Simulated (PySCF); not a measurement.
# C4H2F5O−: a tour of settings, part 2 of 2

PySCF 2.14.0. Atoms count from 0. The steps go on from the part before.

## (5) J couplings: BHandHLYP/Sadlej pVTZ

Job settings and geometry (Å):

```
{"job": {"kind": "j", "xc": "BHandHLYP", "basis": "Sadlej pVTZ", "scf": {"guess": "sap"}}, "charge": -1, "multiplicity": 1}
C      1.963281    -0.068541     0.810850
C      0.775359    -0.592336     0.443982
O      0.301113    -1.751613     0.508343
C     -0.195255     0.479632    -0.187212
F     -0.484416     1.526039     0.657669
F      0.314835     1.093381    -1.307416
C     -1.544439    -0.120471    -0.604197
F     -2.237745    -0.626554     0.414319
F     -2.354422     0.830829    -1.142584
F     -1.440051    -1.057069    -1.545615
H      2.183380     0.974554     0.669584
H      2.719559    -0.688536     1.256249
```

Level: BHandHLYP/Sadlej pVTZ indirect spin-spin coupling, non-relativistic, gas phase.

Standard output:

```text
final grid: 124808 points
cycle   1  E = -711.5986884327  dE =  1.315e+01  |g| = 5.546e+00  |ddm| = 1.275e+03
cycle   2  E = -624.6040726143  dE =  8.699e+01  |g| = 1.847e+01  |ddm| = 1.251e+03
cycle   3  E = -715.4825374847  dE = -9.088e+01  |g| = 7.756e+00  |ddm| = 1.988e+02
cycle   4  E = -720.3591033653  dE = -4.877e+00  |g| = 5.239e+00  |ddm| = 2.102e+01
cycle   5  E = -727.1255612267  dE = -6.766e+00  |g| = 1.974e+00  |ddm| = 8.864e+00
cycle   6  E = -727.7063743061  dE = -5.808e-01  |g| = 1.251e+00  |ddm| = 4.157e+00
cycle   7  E = -727.9633974086  dE = -2.570e-01  |g| = 4.400e-01  |ddm| = 2.156e+00
cycle   8  E = -728.0045656050  dE = -4.117e-02  |g| = 1.817e-01  |ddm| = 1.035e+00
cycle   9  E = -728.0117068537  dE = -7.141e-03  |g| = 6.476e-02  |ddm| = 4.642e-01
cycle  10  E = -728.0125277067  dE = -8.209e-04  |g| = 1.579e-02  |ddm| = 2.440e-01
cycle  11  E = -728.0125732550  dE = -4.555e-05  |g| = 4.256e-03  |ddm| = 3.505e-02
cycle  12  E = -728.0125771664  dE = -3.911e-06  |g| = 9.322e-04  |ddm| = 2.123e-02
cycle  13  E = -728.0125773809  dE = -2.146e-07  |g| = 3.992e-04  |ddm| = 3.971e-03
cycle  14  E = -728.0125774193  dE = -3.840e-08  |g| = 1.330e-04  |ddm| = 1.441e-03
cycle  15  E = -728.0125774240  dE = -4.664e-09  |g| = 3.888e-05  |ddm| = 5.391e-04
cycle  16  E = -728.0125774244  dE = -3.870e-10  |g| = 1.055e-05  |ddm| = 1.495e-04
converged SCF energy = -728.0125774244

Indirect spin-spin couplings (Hz)
  i      j    bonds     total        FC       PSO       DSO        SD
  0 C    4 F    3      3.683     6.055    -1.440     0.086    -1.018
  0 C    5 F    3      3.625     5.990    -1.432     0.086    -1.019
  0 C    7 F    4     -0.607    -0.450     0.051    -0.210     0.002
  0 C    8 F    4      4.433     4.673    -0.001    -0.299     0.060
  0 C    9 F    4     -0.612    -0.455     0.051    -0.209     0.002
  0 C   10 H    1    158.702   156.829     0.945     0.928         -
  0 C   11 H    1    158.924   157.093     0.993     0.838         -
  1 C    4 F    2     12.242    12.216    -1.493     0.280     1.238
  1 C    5 F    2     12.242    12.213    -1.493     0.280     1.243
  1 C    7 F    3     -2.575    -2.357    -0.341     0.155    -0.032
  1 C    8 F    3      2.191     1.410     0.351    -0.240     0.671
  1 C    9 F    3     -2.561    -2.344    -0.340     0.155    -0.031
  1 C   10 H    2     -0.324     1.100    -1.313    -0.111         -
  1 C   11 H    2     -1.160     0.264    -1.255    -0.169         -
  2 O    4 F    3      4.731     3.313     1.155     0.116     0.147
  2 O    5 F    3      4.680     3.287     1.148     0.117     0.128
  2 O    7 F    4    -10.714   -11.620     1.339    -0.146    -0.287
  2 O    8 F    4      0.558     0.330     0.001     0.169     0.058
  2 O    9 F    4    -10.623   -11.515     1.322    -0.145    -0.284
  2 O   10 H    3     -0.012    -1.288     0.973     0.304         -
  2 O   11 H    3      2.028     0.939     1.026     0.064         -
  3 C    4 F    1   -310.604  -315.259    -9.806     1.478    12.984
  3 C    5 F    1   -310.692  -315.289    -9.843     1.478    12.962
  3 C    7 F    2     26.401    26.371    -0.902     0.374     0.557
  3 C    8 F    2     20.677    18.360     0.526     0.334     1.457
  3 C    9 F    2     26.526    26.506    -0.906     0.374     0.552
  3 C   10 H    3      2.593     2.427    -0.283     0.448         -
  3 C   11 H    3      9.817     9.823     0.247    -0.254         -
  4 F    5 F    2    276.871   131.823    75.324     0.350    69.374
  4 F    6 C    2     38.088    40.072    -2.467     0.523    -0.041
  4 F    7 F    3     -5.674     5.157    -9.060     0.476    -2.247
  4 F    8 F    3     -9.681     3.170   -13.957     0.626     0.481
  4 F    9 F    3     21.831    -8.466    12.181    -1.399    19.515
  4 F   10 H    4     -3.595    -3.327    -1.477     1.139     0.070
  4 F   11 H    4     -8.386    -8.080     0.431    -1.051     0.315
  5 F    6 C    2     38.092    40.075    -2.465     0.524    -0.042
  5 F    7 F    3     21.838    -8.508    12.224    -1.399    19.522
  5 F    8 F    3     -9.670     3.186   -13.943     0.625     0.462
  5 F    9 F    3     -5.654     5.160    -9.072     0.478    -2.220
  5 F   10 H    4     -3.553    -3.285    -1.480     1.142     0.070
  5 F   11 H    4     -8.343    -8.039     0.435    -1.052     0.313
  6 C    7 F    1   -323.700  -298.372   -33.764     1.677     6.760
  6 C    8 F    1   -302.196  -287.343   -25.996     1.667     9.476
  6 C    9 F    1   -323.725  -298.424   -33.745     1.677     6.767
  6 C   10 H    4      0.303     0.308     0.125    -0.130         -
  6 C   11 H    4      1.942     1.993     0.170    -0.221         -
  7 F    8 F    2    118.990   111.095   -35.914     0.223    43.586
  7 F    9 F    2    125.701    92.507    -9.823     0.107    42.911
  7 F   10 H    5      0.408     0.786     0.546    -0.927     0.003
  8 F    9 F    2    118.264   110.257   -35.769     0.222    43.554
  8 F   11 H    5      2.806     3.212     0.751    -1.230     0.072
  9 F   10 H    5      0.407     0.784     0.545    -0.925     0.003
 10 H   11 H    2     -1.619    -1.258     2.717    -3.078         -
```

Wall time 1.7 min (1 thread of Arm Neoverse V1, shared host); peak memory 1.2 GiB.

This basis has no tight s functions, so the Fermi-contact terms are rough.

Beyond four bonds or across contacts, the largest of 1 Hz or more: F8–H11 2.8 Hz.

Couplings of 1 Hz or more over one to four bonds, nine at most for each number, with means over like pairs (isotopes 13C, 19F, 1H, 17O):

```tsv
pair	bonds	J (Hz)	Fermi contact (Hz)	dihedral (°)
C6–F7	1	-316.5	-294.7	–
C3–F4	1	-310.6	-315.3	–
C0–H11	1	158.9	157.1	–
C0–H10	1	158.7	156.8	–
F4–F5	2	276.9	131.8	–
F7–F8	2	121.0	104.6	–
F4–C6	2	38.1	40.1	–
C3–F7	2	24.5	23.7	–
C1–F4	2	12.2	12.2	–
H10–H11	2	-1.6	-1.3	–
C1–H11	2	-1.2	0.3	–
C3–H11	3	9.8	9.8	180
O2–F4	3	4.7	3.3	121
C0–F4	3	3.7	6.0	-59
C3–H10	3	2.6	2.4	0
F4–F7	3	2.2	-0.1	–
O2–H11	3	2.0	0.9	0
F4–H11	4	-8.4	-8.1	–
O2–F7	4	-6.9	-7.6	–
F4–H10	4	-3.6	-3.3	–
C6–H11	4	1.9	2.0	–
C0–F7	4	1.1	1.3	–
```

Means hide unlike values in this fixed geometry: F4–F7 from -9.7 to 21.8 Hz; O2–F7 from -10.7 to 0.6 Hz; C0–F7 from -0.6 to 4.4 Hz. They hold only if the pairs exchange fast.

The spin-dipole term was solved for some atoms only; pairs without it lack that part.

The response was solved for the nuclei of F, H alone, so couplings that need other nuclei can be missing.

Quadrupole couplings from the field gradients of the same density:

```tsv
atom	isotope	eQq/h (MHz)	η
O2	17O	8.033	0.89
```

Shifts (KT2/aug-cc-pVDZ, unscaled) and these couplings together give the proton spectrum at 600 MHz below.

¹H NMR δ 2.75 (td, J = 3.6, 1.6 Hz, 1H), 2.66 (td, J = 8.4, 1.6 Hz, 1H).

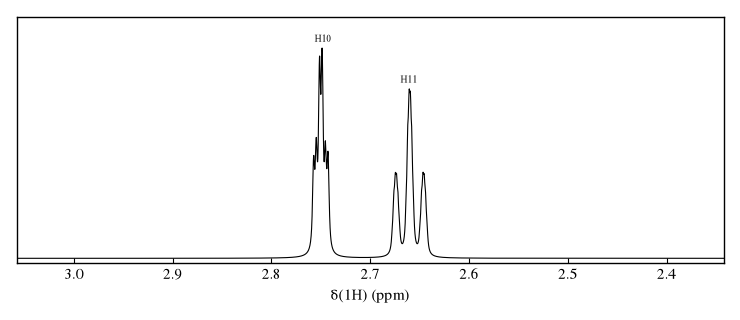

Simulated proton spectrum at 600 MHz, by exact diagonalisation of each spin system; lines 1.2 Hz wide, exchangeable protons uncoupled.

## (6) Indirect couplings: CAM-B3LYP/6-31++G**

Same as in step 5 but for these lines:

```diff
@@ -1,2 +1,2 @@
-{"job": {"kind": "j", "xc": "BHandHLYP", "basis": "Sadlej pVTZ", "scf": {"guess": "sap"}}, "charge": -1, "multiplicity": 1}
+{"job": {"kind": "j", "xc": "CAM-B3LYP", "basis": "6-31++G**", "scf": {"damp": 0.1}}, "charge": -1, "multiplicity": 1}
 C      1.963281    -0.068541     0.810850
```

Method: CAM-B3LYP/6-31++G** indirect spin-spin coupling, non-relativistic, gas phase.

Standard output:

```text
damping 0.10 in the first 6 cycles
final grid: 124808 points
cycle   1  E = -727.5339488556  dE =  1.841e+00  |g| = 1.402e+00  |ddm| = 5.333e+00
cycle   2  E = -727.3557186800  dE =  1.782e-01  |g| = 1.783e+00  |ddm| = 5.839e+00
cycle   3  E = -727.2270768783  dE =  1.286e-01  |g| = 1.979e+00  |ddm| = 6.137e+00
cycle   4  E = -725.8851911904  dE =  1.342e+00  |g| = 3.037e+00  |ddm| = 3.605e+01
cycle   5  E = -725.2436725112  dE =  6.415e-01  |g| = 3.584e+00  |ddm| = 3.399e+01
cycle   6  E = -714.8462698017  dE =  1.040e+01  |g| = 4.795e+00  |ddm| = 8.888e+02
cycle   7  E = -626.9199989598  dE =  8.793e+01  |g| = 1.634e+01  |ddm| = 6.167e+02
cycle   8  E = -710.3282341767  dE = -8.341e+01  |g| = 6.796e+00  |ddm| = 3.425e+02
cycle   9  E = -725.7377609484  dE = -1.541e+01  |g| = 3.141e+00  |ddm| = 2.533e+01
cycle  10  E = -727.2347704937  dE = -1.497e+00  |g| = 1.583e+00  |ddm| = 3.102e+00
cycle  11  E = -727.7418824099  dE = -5.071e-01  |g| = 8.909e-01  |ddm| = 2.943e+00
cycle  12  E = -727.9086867140  dE = -1.668e-01  |g| = 2.095e-01  |ddm| = 2.386e+00
cycle  13  E = -727.9150958226  dE = -6.409e-03  |g| = 1.083e-01  |ddm| = 6.368e-01
cycle  14  E = -727.9176067957  dE = -2.511e-03  |g| = 2.110e-02  |ddm| = 3.091e-01
cycle  15  E = -727.9177104654  dE = -1.037e-04  |g| = 1.659e-02  |ddm| = 7.302e-02
cycle  16  E = -727.9177781390  dE = -6.767e-05  |g| = 3.129e-03  |ddm| = 7.410e-02
cycle  17  E = -727.9177818921  dE = -3.753e-06  |g| = 8.990e-04  |ddm| = 2.623e-02
cycle  18  E = -727.9177821966  dE = -3.046e-07  |g| = 2.681e-04  |ddm| = 8.796e-03
cycle  19  E = -727.9177822223  dE = -2.562e-08  |g| = 1.088e-04  |ddm| = 3.785e-03
cycle  20  E = -727.9177822253  dE = -3.046e-09  |g| = 3.174e-05  |ddm| = 1.024e-03
cycle  21  E = -727.9177822259  dE = -6.144e-10  |g| = 1.056e-05  |ddm| = 6.679e-04
converged SCF energy = -727.9177822259

Indirect spin-spin couplings (Hz)
  i      j    bonds     total        FC       PSO       DSO        SD
  0 C    4 F    3      5.295     7.382    -1.375     0.091    -0.803
  0 C    5 F    3      5.242     7.322    -1.368     0.091    -0.804
  0 C    7 F    4     -0.221    -0.074     0.068    -0.208    -0.007
  0 C    8 F    4      3.735     3.977    -0.005    -0.297     0.060
  0 C    9 F    4     -0.227    -0.080     0.068    -0.208    -0.007
  0 C   10 H    1    165.436   163.376     1.158     0.901         -
  0 C   11 H    1    163.684   161.713     1.155     0.816         -
  1 C    4 F    2     10.680    10.632    -1.396     0.291     1.153
  1 C    5 F    2     10.686    10.636    -1.397     0.291     1.156
  1 C    7 F    3     -1.828    -1.620    -0.346     0.161    -0.021
  1 C    8 F    3      2.260     1.538     0.342    -0.235     0.615
  1 C    9 F    3     -1.819    -1.613    -0.345     0.161    -0.021
  1 C   10 H    2      0.110     1.391    -1.165    -0.116         -
  1 C   11 H    2     -0.716     0.610    -1.149    -0.177         -
  2 O    4 F    3      3.318     2.105     0.913     0.111     0.188
  2 O    5 F    3      3.272     2.083     0.906     0.111     0.172
  2 O    7 F    4     -9.444   -10.308     1.271    -0.148    -0.258
  2 O    8 F    4      0.334     0.118    -0.022     0.166     0.072
  2 O    9 F    4     -9.367   -10.217     1.254    -0.148    -0.256
  2 O   10 H    3     -0.015    -1.186     0.869     0.302         -
  2 O   11 H    3      1.677     0.624     0.993     0.061         -
  3 C    4 F    1   -247.900  -251.756    -9.011     1.520    11.346
  3 C    5 F    1   -247.895  -251.697    -9.047     1.520    11.328
  3 C    7 F    2     22.650    22.410    -0.762     0.385     0.616
  3 C    8 F    2     19.455    16.829     0.750     0.345     1.531
  3 C    9 F    2     22.729    22.499    -0.766     0.385     0.611
  3 C   10 H    3      1.599     1.395    -0.242     0.446         -
  3 C   11 H    3      6.682     6.666     0.273    -0.257         -
  4 F    5 F    2    277.487   141.764    71.491     0.441    63.791
  4 F    6 C    2     29.037    30.667    -2.257     0.533     0.093
  4 F    7 F    3     -5.387     6.212   -10.063     0.523    -2.059
  4 F    8 F    3     -8.710     4.380   -14.243     0.669     0.484
  4 F    9 F    3     26.980    -3.425    14.279    -1.356    17.482
  4 F   10 H    4     -1.644    -1.400    -1.385     1.155    -0.014
  4 F   11 H    4     -6.159    -5.757     0.404    -1.047     0.240
  5 F    6 C    2     29.036    30.666    -2.255     0.533     0.092
  5 F    7 F    3     26.983    -3.479    14.326    -1.356    17.492
  5 F    8 F    3     -8.700     4.389   -14.230     0.669     0.472
  5 F    9 F    3     -5.377     6.214   -10.076     0.524    -2.039
  5 F   10 H    4     -1.605    -1.362    -1.388     1.158    -0.014
  5 F   11 H    4     -6.126    -5.725     0.409    -1.048     0.239
  6 C    7 F    1   -236.819  -212.431   -31.777     1.729     5.660
  6 C    8 F    1   -234.310  -219.464   -24.567     1.710     8.011
  6 C    9 F    1   -236.890  -212.527   -31.757     1.729     5.666
  6 C   11 H    4      1.629     1.679     0.172    -0.222         -
  7 F    8 F    2    121.117   118.367   -36.730     0.329    39.150
  7 F    9 F    2    124.642    98.782   -12.714     0.215    38.359
  7 F   10 H    5      0.267     0.673     0.514    -0.919     0.000
  7 F   11 H    5     -0.284     0.105     0.514    -0.872    -0.031
  8 F    9 F    2    120.796   117.933   -36.599     0.329    39.133
  8 F   11 H    5      2.668     3.102     0.719    -1.224     0.071
  9 F   10 H    5      0.265     0.670     0.513    -0.918     0.000
  9 F   11 H    5     -0.282     0.107     0.514    -0.872    -0.031
 10 H   11 H    2     -1.755    -1.348     2.722    -3.129         -
```

Run time: 82 s. Hardware: 1 thread of Arm Neoverse V1, shared host; peak memory 1.1 GiB.

The basis is not made for couplings: without tight functions at the nuclei these values are rough.

This run: J(F4,F5) 277.5 Hz, J(C3,F4) -247.9 Hz, J(C6,F7) -236.0 Hz (means over like pairs).

## (7) Comparing the runs: electronic excitations

Excitations and ground-state properties, with basis size and wall time:

```tsv
run	lowest singlet (eV)	brightest (eV)	f	gap (eV)	α (Å³)	functions	time
LC-wPBE/def2-SVPD in chloroform	5.51	5.51	0.291	10.19	11.56	234	88 s
mPW1PW91/6-311G**	5.27	7.97	0.415	5.95	7.37	192	36 s
```

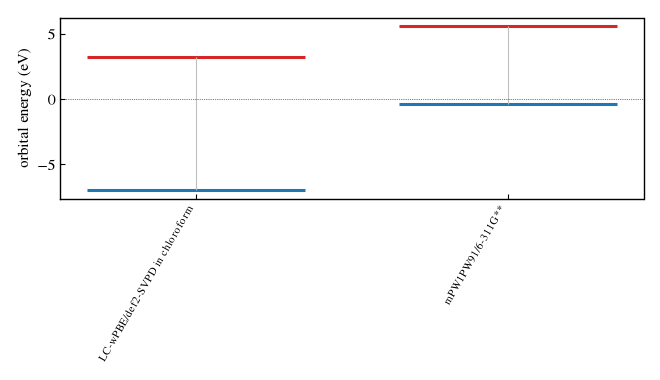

HOMO (blue) and LUMO (red) run by run.

## (8) Run by run: spin-spin couplings

Couplings (Hz), each a mean over the pairs like the one named, with basis size and wall time:

```tsv
run	C3–F4	F4–F5	C6–F7	C0–H10	C0–H11	F7–F8	F4–C6	functions	time
BHandHLYP/Sadlej pVTZ	-310.6	276.9	-316.5	158.7	158.9	121.0	38.1	258	1.7 min
CAM-B3LYP/6-31++G**	-247.9	277.5	-236.0	165.4	163.7	122.2	29.0	192	82 s
```

## (9) Summary of results

This closing draws on all 2 parts.

| quantity | value |
| --- | --- |
| lowest singlet (LC-wPBE/def2-SVPD) | 5.51 eV (225 nm), f = 0.291 |
| lowest triplet | 3.55 eV |
| ¹³C shifts against TMS (KT2/aug-cc-pVDZ) | 154.8, 127.7, 119.2, 43.4 ppm |
| ¹H shifts against TMS (KT2/aug-cc-pVDZ) | 2.75, 2.66 ppm |
| ¹⁷O shifts against H2O (KT2/aug-cc-pVDZ) | 264.5 ppm |
| ¹⁹F shifts against CFCl3 (KT2/aug-cc-pVDZ, means over atoms taken as alike) | -107.8, -133.2 ppm |
| largest coupling of the table (BHandHLYP/Sadlej pVTZ) | ¹J(C,F) C6–F7, -316.5 Hz (mean over like pairs) |
| range of the lowest singlet | 5.27 to 5.51 eV |
| range of J(C3,F4), mean over like pairs | -310.6 to -247.9 Hz |

In words: Single values in the summary come from the first sound run of each kind (LC-wPBE/def2-SVPD; KT2/aug-cc-pVDZ; BHandHLYP/Sadlej pVTZ), which need not be the best level. The first singlet state (HOMO→LUMO+1 0.73, HOMO→LUMO+4 0.23) lies at 5.51 eV and is bright. The lowest triplet lies 1.96 eV below the lowest singlet (triplets in Tamm-Dancoff, singlets in full TDDFT). At KT2/aug-cc-pVDZ: The widest tensor belongs to O2: span 400 ppm, with a paramagnetic part of -343 ppm. In the run at BHandHLYP/Sadlej pVTZ, the largest coupling of the table is C6–F7 (mean over like pairs), -316.5 Hz, of which the Fermi-contact term gives -294.7 Hz. Couplings across rotatable bonds belong to this one conformer; where others are populated, the observed values are averages. Density functionals describe couplings to fluorine poorly, F–F couplings above all, so those rows are rough. The lowest singlet runs from 5.27 eV (mPW1PW91/6-311G**) to 5.51 eV (LC-wPBE/def2-SVPD in chloroform), while the orbital gap spans 5.95 to 10.19 eV. Some runs use the Tamm-Dancoff approximation and others full TDDFT, which shifts states apart from functional and basis. The lowest state need not be the same one in every run. The runs solved for a few states only, so the brightest column depends on that window. The coupling C3–F4, as a mean over pairs of its kind, runs from -310.6 Hz (BHandHLYP/Sadlej pVTZ) to -247.9 Hz (CAM-B3LYP/6-31++G**). Couplings from bases without tight functions are rough. At KT2/aug-cc-pVDZ the HOMO lies above zero (+0.22 eV), as often for anions in the gas phase: self-interaction error lifts it, or the electron is held by the finite basis alone; counter-ions and solvent are missing.
